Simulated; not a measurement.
# 1T-HgBr2 monolayer in a perpendicular field, part 2 of 2

Aim: how the 1T-HgBr2 monolayer screens a field along its normal, and what the field does to its bands. A positive field points along +c.

Plane-wave DFT, PBE-D3(BJ), built-in PAW (set soft_1); PAW set soft_1.

So far, gap on the k-mesh (eV): step 2 (relaxing the slab) 2.10.

### 3. Atoms held, field 0

A sawtooth potential applies the field, turning back in the middle of the vacuum. With the dipole correction the typed value is the field outside the slab. The induced dipole is small, so the SCF threshold is tight.

The cell differs from the one that the last finished run ended in (c 36.844 → 21.219 Å).

File input.yaml:

```yaml
crystal:
  lattice:
    - [4.0608466451, 0.0, 0.0]
    - [-2.0304233225, 3.5167963555, 0.0]
    - [0.0, 0.0, 21.2193301569]
  atoms:
    - { symbol: Br, position: [0.6666666667, 0.3333333333, 0.4241415697] }
    - { symbol: Hg, position: [0.0, 0.0, 0.5] }
    - { symbol: Br, position: [0.3333333333, 0.6666666667, 0.5758584303] }
kpoints:
  mp_grid: { grid: [18, 18, 1] }
  band_path:
    path: [[0, 0, 0], [0.5, 0, 0], [0.33333333, 0.33333333, 0], [0, 0, 0]]
    npoints: 16
hamiltonian:
  xc: pbe
  dispersion: d3bj
  pseudopotentials: { kind: paw, paw: { folder: soft_1 } }
scf:
  occupations: { method: fermi_dirac, width: 0.02585 }
  convergence: { dr2_threshold: 1.0e-10 }
efield:
  axis: 3
  dipole_correction: true
  ramp_position: 0.97
  ramp_width: 0.06
  amplitude: 0
output:
  dos: { projected: true, e_range: [-6, 5] }
  write_potential: true
  write_density: true
  volumetric_format: npy
  elf: true
```

Launch:

```bash
$ dft run input.yaml --threads 2 --pin off --max-ram 3072MiB --backend cpu --events-out ev --progress --plain --runs-dir out
```

Numbers of over 12 decimals in the logs are rounded to 6 here.

Log:

```text
[...]
Crystal: 3 atoms, lattice volume = 303.037 Å³
Basis set: ecut = 420 eV, 5915 PW (Γ)
Bands: 21, of which v1, the nominal top of the filled ones, is band 17 counted from 1 (16 counted from 0)
Symmetry: 6 space group operations
k-points: 37 of 324 (time reversal used)
[...]
SCF iter   1: F=—  HF=-19384.368579 eV  |F-HF|=—  |Δ(HF+E_count)|=         —  Δρ=1.54e-2  dr2=1.83e0  ethr=3.10e-3  p=0.000 e·Å  D=1.47e-14 V/Å  ΔV_dip=-0.00 eV  dr2_dipole=2.09e-8  V_vac-E_F(+/−)=5.49/5.49 eV  ⟨swp⟩=10.3  Hψ=4926  notcnv=0
efield: sawtooth ramp at fractional position 0.9700 (set: `efield.ramp_position`, or a place that a band, a saddle search or an elastic batch's reference lends), width 0.0600; the density the first Hamiltonian is built on has a dipole p = 0.000 e·Å; the dipole correction subtracts the counter field D = 1.47e-14 V/Å, which shifts the + side's vacuum level by -0.00 eV against the − side's; the planar-averaged density in the ramp window peaks in size at 2.7e-6 e/Å³
[...]
SCF iter   2: F=—  HF=-19383.860502 eV  |F-HF|=—  |Δ(HF+E_count)|=   5.08e-1  Δρ=6.31e-3  dr2=8.24e-2  ethr=3.10e-3  p=0.000 e·Å  D=3.97e-5 V/Å  ΔV_dip=-0.00 eV  dr2_dipole=5.34e-8  V_vac-E_F(+/−)=5.91/5.91 eV  ⟨swp⟩=3.1  Hψ=1749  notcnv=0
[...]
SCF iter  10: F=-19383.843631 eV  HF=-19383.843631 eV  |F-HF|=3.27e-11  |Δ(HF+E_count)|=  6.37e-10  Δρ=8.04e-8  dr2=2.12e-11  ethr=1.00e-12  p=0.000 e·Å  D=2.79e-8 V/Å  ΔV_dip=-0.00 eV  dr2_dipole=1.61e-13  V_vac-E_F(+/−)=5.84/5.84 eV  ⟨swp⟩=4.8  Hψ=2428  notcnv=0
SCF 1 converged in 10 iterations: F = -19383.843631 eV  dr2 = 2.12e-11
[...]
NSCF: frozen V_eff on 49 k-points
efield: sawtooth ramp at fractional position 0.9700 (kept from the solve that this one continues, or follows in the run), width 0.0600; the density the first Hamiltonian is built on has a dipole p = 0.000 e·Å; the dipole correction subtracts the counter field D = 2.79e-8 V/Å, which shifts the + side's vacuum level by -0.00 eV against the − side's; the planar-averaged density in the ramp window peaks in size at 2.6e-6 e/Å³
WARN: The output density's exchange-correlation potential varies sharply where the density is thin. Do not read a vacuum level from v_tot or v_xc, or from such a field of the output density. On a cell that repeats whose density bears no net charge and no dipole along the vacuum's axis use v_es (v_loc + v_h of the components); under efield.dipole_correction with no amplitude use v_es + v_field, which holds any externa [...]
SCF converged after 10 iterations
Free energy (F): -19383.843631 eV
[...]
Internal energy: -19383.843631 eV  (E = F + TS)
E sigma→0 (E₀):  -19383.843631 eV
Fermi energy:    -2.430363 eV
Dipole field:    D = -0.000000 V/Å  (p = -0.000001 e·Å, saw-weighted, corrected)
Work function:   Φ+ = 5.8449 eV   Φ− = 5.8449 eV
Levels:          The Fermi level and band energies are counted from a zero that moves with the ramp; work functions are not
[...]
--- Band table (eV; the first three rows and the last of 37) ---
  k-point 0: bands = [... 13 lower, -4.2522, -4.2522, -3.5068, -3.5068, -1.4073, 1.5603, 3.0723, 3.1217]
  k-point 1: bands = [... 13 lower, -4.3318, -4.2706, -3.5929, -3.5177, -1.3253, 1.6819, 3.0731, 3.1545]
  k-point 2: bands = [... 13 lower, -4.4988, -4.3269, -3.8141, -3.5451, -1.1277, 1.9970, 3.0449, 3.2523]
  k-point 36: bands = [... 13 lower, -5.6490, -5.5333, -3.9567, -3.9567, -0.6901, 3.5830, 3.5830, 5.1382]
```

Wall time 19 s (2 threads of Arm Neoverse V1, shared host); peak memory 0.6 GiB; 37 s of CPU time.

Numbers from this step:

* dipole along the normal: -6.88e-7 e·Å
* gap along the path: 2.099 eV
* smallest direct gap along the path: 2.099 eV
* ionisation energy, upper face: 6.921 eV
* electron affinity, upper face: 4.822 eV
* gap, the smaller of path and mesh: 2.099 eV

Running mean over a fixed 2.5 Å (it still follows the layers) of the planar mean; the ramp of the sawtooth is left out. The electron's electrostatic potential energy less the Fermi level by z:

```tsv
z (Å)	electron's electrostatic potential energy less the Fermi level (eV)
4	5.84
6	5.82
8	1.67
10	-4.64
12	-2.86
14	4.91
16	5.84
18	5.84
```

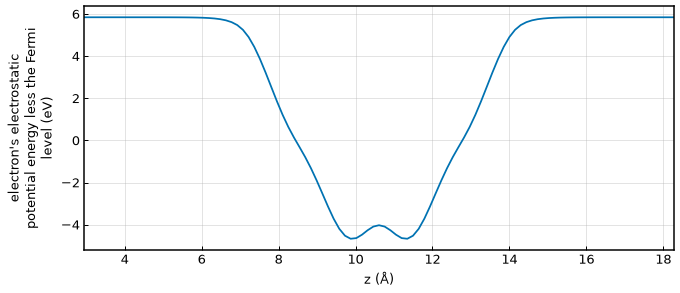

Electron's electrostatic potential energy less the Fermi level against z.

The density of states has structure finer than the step of the table below, so its rows give means over 0.5 eV, whole bins alone (the curve runs from -6 to 3.02 eV). Peaks (eV: height): -4.90: 19.4, -2.69: 9.90, -2.06: 7.75, -1.56: 9.90, -1.37: 16.4, -1.23: 9.51, 1.72: 9.69.

Table of density of states by energy, zero at the Fermi level of the run, which the smearing sets inside the gap; means over each step:

```tsv
energy (eV)	density of states (states/eV a cell)
-5.5	0
-5.0	3.52
-4.5	0.602
-4.0	0.362
-3.5	1.89
-3.0	2.88
-2.5	4.71
-2.0	2.35
-1.5	6.47
-1.0	1.37
-0.5	0
0.0	0
0.5	0
1.0	0.129
1.5	3.90
2.0	0
```

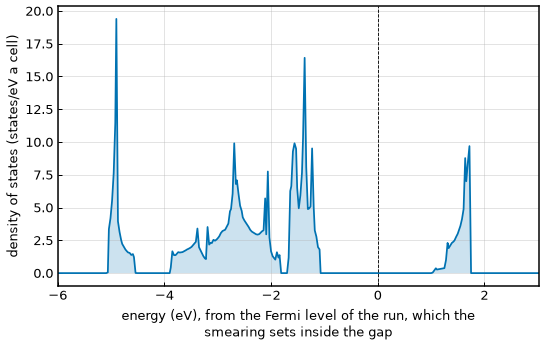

Density of states, plotted against energy.

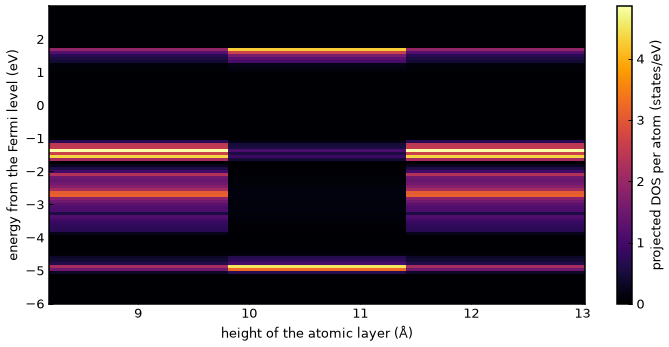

Projected DOS per atom over height of the atomic layer and energy from the Fermi level. Layers: Br Hg Br from below.

The electronic bands at the labelled points (eV, zero at the Fermi level of the run, which the smearing sets inside the gap):

```tsv
point	band 14	band 15	band 16	band 17	band 18	band 19	band 20	band 21
Γ	-1.82	-1.82	-1.08	-1.08	1.02	3.99	5.50	5.55
M	-2.70	-2.62	-1.37	-1.21	1.27	4.71	6.69	7.15
K	-3.22	-3.10	-1.53	-1.53	1.74	6.01	6.01	7.57
Γ	-1.82	-1.82	-1.08	-1.08	1.02	3.99	5.50	5.55
```

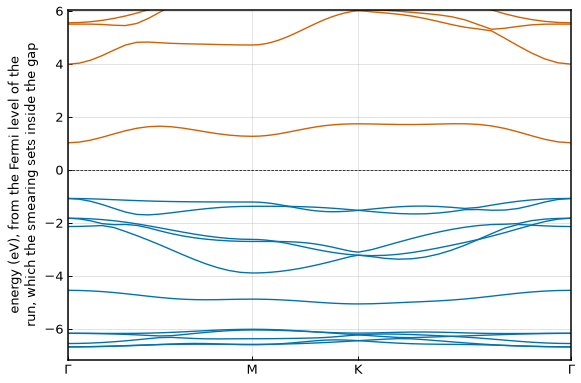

Electronic bands along the path; lines of filled and empty bands in two colours.

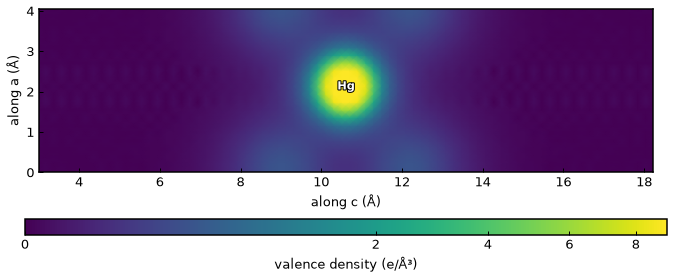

Valence density in the ca plane at fractional y = 0.000, with atoms of Hg within 0.2 Å of it. It is the smooth field of the valence electrons, not physical close to the nuclei. The map starts off the cell's origin, so that atoms lie inside it. The colour scale is stretched toward low values. The far vacuum is left out of the map.

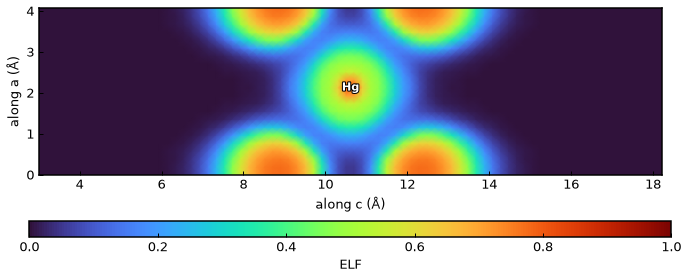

ELF in the ca plane at fractional y = 0.000, with atoms of Hg within 0.2 Å of it. It is the smooth field of the valence electrons, not physical close to the nuclei. The map starts off the cell's origin, so that atoms lie inside it. The far vacuum is left out of the map.

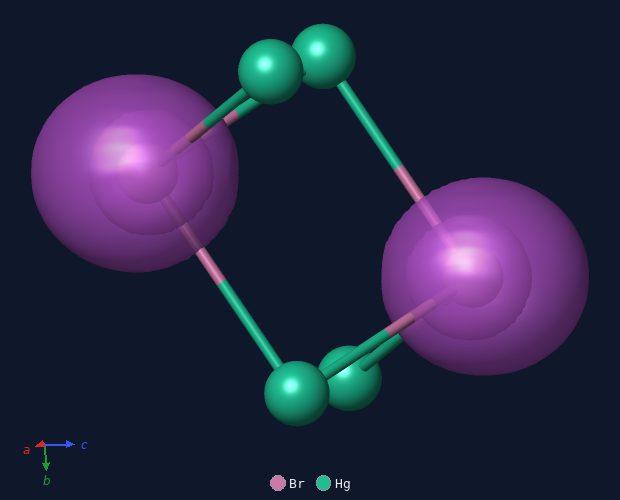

Surface of ELF = 0.83.

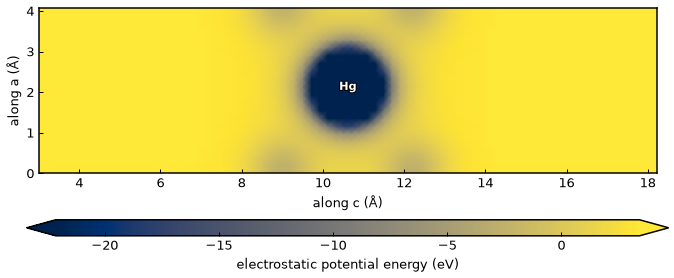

Electrostatic potential energy in the ca plane at fractional y = 0.000, with atoms of Hg within 0.2 Å of it. With pseudopotentials it is smooth inside the atoms' cores, unlike the true potential. The map starts off the cell's origin, so that atoms lie inside it. The far vacuum is left out of the map.

The gap is 2.10 eV, with the valence edge 6.92 eV and the conduction edge 4.82 eV under the upper vacuum level. Spin-orbit coupling, left out in this run, matters for the bands of elements this heavy.

### 4. Single point, field 0.1 V/Å

input.yaml, as its differences from that of step 3:

```diff
@@ -24,7 +24,6 @@
   dipole_correction: true
-  ramp_position: 0.97
-  ramp_width: 0.06
-  amplitude: 0
+  ramp_position: 0.9482
+  ramp_width: 0.1037
+  amplitude: 0.1
 output:
-  dos: { projected: true, e_range: [-6, 5] }
   write_potential: true
@@ -32,2 +31 @@
   volumetric_format: npy
-  elf: true
```

Log:

```text
[...]
Crystal: 3 atoms, lattice volume = 303.037 Å³
Basis set: ecut = 420 eV, 5915 PW (Γ)
Bands: 21, of which v1, the nominal top of the filled ones, is band 17 counted from 1 (16 counted from 0)
Symmetry: 6 space group operations
k-points: 37 of 324 (time reversal used)
[...]
--- Band table (eV; the first three rows and the last of 37) ---
  k-point 0: bands = [... 13 lower, -4.2531, -4.2531, -3.5069, -3.5069, -1.4080, 1.5585, 2.8097, 3.3464]
  k-point 1: bands = [... 13 lower, -4.3326, -4.2715, -3.5930, -3.5178, -1.3259, 1.6798, 2.8325, 3.3583]
  k-point 2: bands = [... 13 lower, -4.4986, -4.3278, -3.8142, -3.5453, -1.1283, 1.9937, 2.8835, 3.3575]
  k-point 36: bands = [... 13 lower, -5.6482, -5.5337, -3.9629, -3.9511, -0.6905, 3.5801, 3.5836, 5.1355]
[key lines of the parts left out:]
SCF converged after 11 iterations
Free energy (F): -19383.845532 eV
Fermi energy:    -2.430757 eV
Dipole field:    D = 0.022698 V/Å  (p = 0.038012 e·Å, saw-weighted, corrected)
```

Run time: 18 s. Hardware: 2 threads; peak memory 0.59 GiB; 36 s of CPU time.

The dipole is 0.0380 e·Å, and the gap 2.099 eV.

### 5. Atoms held, field -0.1 V/Å

input.yaml, as its differences from that of step 4:

```diff
@@ -26,3 +26,3 @@
   ramp_width: 0.1037
-  amplitude: 0.1
+  amplitude: -0.1
 output:
```

Log:

```text
[...]
Crystal: 3 atoms, lattice volume = 303.037 Å³
Basis set: ecut = 420 eV, 5915 PW (Γ)
Bands: 21, of which v1, the nominal top of the filled ones, is band 17 counted from 1 (16 counted from 0)
Symmetry: 6 space group operations
k-points: 37 of 324 (time reversal used)
[...]
--- Band table (eV; the first three rows and the last of 37) ---
  k-point 0: bands = [... 13 lower, -4.2529, -4.2529, -3.5067, -3.5067, -1.4078, 1.5586, 2.8098, 3.3465]
  k-point 1: bands = [... 13 lower, -4.3324, -4.2713, -3.5928, -3.5177, -1.3258, 1.6800, 2.8326, 3.3585]
  k-point 2: bands = [... 13 lower, -4.4984, -4.3276, -3.8140, -3.5451, -1.1282, 1.9939, 2.8837, 3.3577]
  k-point 36: bands = [... 13 lower, -5.6480, -5.5336, -3.9627, -3.9509, -0.6904, 3.5803, 3.5837, 5.1357]
[key lines of the parts left out:]
SCF converged after 11 iterations
Free energy (F): -19383.845532 eV
Fermi energy:    -2.430593 eV
Dipole field:    D = -0.022698 V/Å  (p = -0.038013 e·Å, saw-weighted, corrected)
```

The job ended after 18 s (2 threads; peak memory 0.59 GiB; 36 s of CPU time).

The dipole is -0.0380 e·Å, and the gap 2.099 eV.

### 6. Response, atoms held

This step: plane-wave DFT, PBE-D3(BJ), built-in PAW (set soft_1); response to a field along the normal, atoms held; PAW set soft_1.

The dipoles give the slope, and the difference of two potentials shows where the field is screened.

Numbers from this step:

| Property | Result |
| --- | --- |
| equivalent conductor thickness p/(ε₀AE) | 4.816 Å |
| distance between the outer atoms | 3.219 Å |

Table of dipole of the cell by applied field:

```tsv
applied field (V/Å)	dipole of the cell (e·Å)
-0.1000	-0.0380
0.0000	-6.9e-7
0.1000	0.0380
```

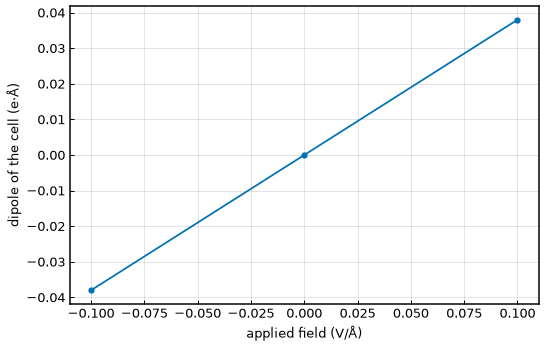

Dipole of the cell, plotted against applied field.

Local field over the applied field, running mean. From the potentials at -0.1 and 0.1 V/Å; running mean over 2.5 Å. Table of local field over applied field by z:

```tsv
z (Å)	local field over applied field
5	0.998
6	0.977
7	0.841
8	0.529
9	0.225
10	0.121
11	0.115
12	0.184
13	0.454
14	0.783
15	0.963
16	0.996
17	1.000
```

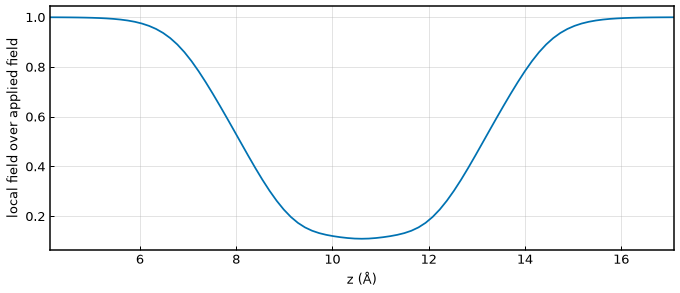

Local field over applied field against z.

Electrons, planar mean, per unit field. Induced electron density against z:

```tsv
z (Å)	induced electron density (e/Å³ per V/Å)
5	8.7e-6
6	1.0e-4
7	8.8e-4
8	0.00343
9	9.2e-4
10	-6.4e-4
11	6.5e-4
12	-7.1e-4
13	-0.00325
14	-0.00132
15	-1.7e-4
16	-1.5e-5
17	-1.2e-6
```

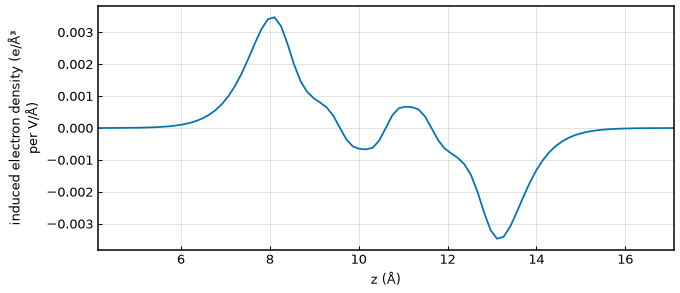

Induced electron density, plotted against z.

The smaller of the gaps on the path and on the k-mesh, counted as 0 under 0.03 eV. The gap stays at 2.10 eV for applied field from -0.1 to 0.1 V/Å.

By hand: between -0.1 and 0.1 V/Å the dipole changes by 0.07603 e·Å, a slope of 0.3801 e·Å²/V. A perfect conductor of thickness t has p = ε₀AEt, so t = 180.95 × 0.3801 / 14.281 = 4.82 Å (e/ε₀ = 180.95 V·Å, A in Å²).

The induced dipole is that of a conductor 4.82 Å thick.

### 7. Outcome

```yaml
gap_without_field: 2.10 eV
ionisation_energy_upper_face: 6.92 eV
electron_affinity_upper_face: 4.82 eV
equivalent_conductor_thickness_atoms_held: 4.82 Å
```

The induced dipole equals that of a perfect conductor 4.82 Å thick, while the outer atoms lie 3.22 Å apart; an out-of-plane ε follows only once a thickness t is chosen, by 1 − 1/ε = 4.82 Å / t. The gap stays within 0.01 eV of 2.10 eV over the fields run, up to 0.1 V/Å in size. Semilocal functionals give gaps that are too small, and excitons are not included. Spin-orbit coupling is left out, which matters for the bands of elements this heavy.

[Logs are printed without paths, hosts, clocks, repeated set-up lines and the standing remarks that a program may print on its own settings, such as how far it seeks lower states.]

[Hosts, paths, dates, database ids (printed as entryN), source tags and the programs' standing remarks are cut or masked in the printed files.]

[Maps of the electrostatic potential energy from the program leave out the sawtooth potential of an applied field or a dipole correction, so their vacuum need not be flat; planar profiles and work functions include it.]
